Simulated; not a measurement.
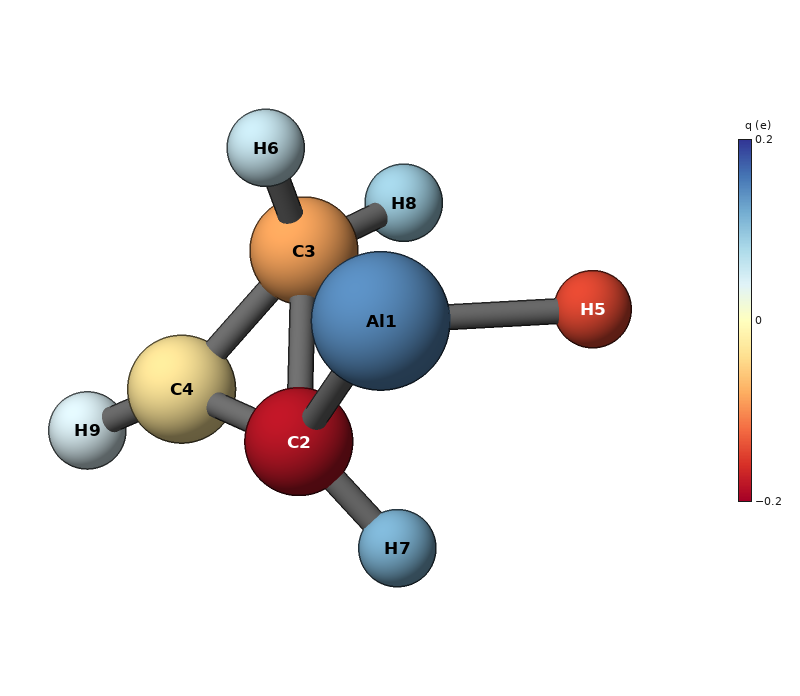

Atoms are coloured by their Mulliken charges. The computed structure is the end point of a PBE-D4/def2-SVP optimisation. No frequency run is at hand to confirm it as a minimum. Properties computed with RKS PBE-D4/def2-SVP.

Give the Mulliken charges atom by atom.

| atom | value (e) |
| --- | --- |
| Al1 | 0.14 |
| C2 | −0.18 |
| C3 | −0.08 |
| C4 | −0.03 |
| H5 | −0.14 |
| H6 | 0.06 |
| H7 | 0.11 |
| H8 | 0.09 |
| H9 | 0.04 |

Mulliken values depend strongly on the basis set and can even reverse the polarity of a bond.

Time and hardware: the run behind this (9 atoms in its input) took 15 s of wall time on 2 threads of AMD EPYC 9R45. The host was shared, so the time is rough. The program was a development build.
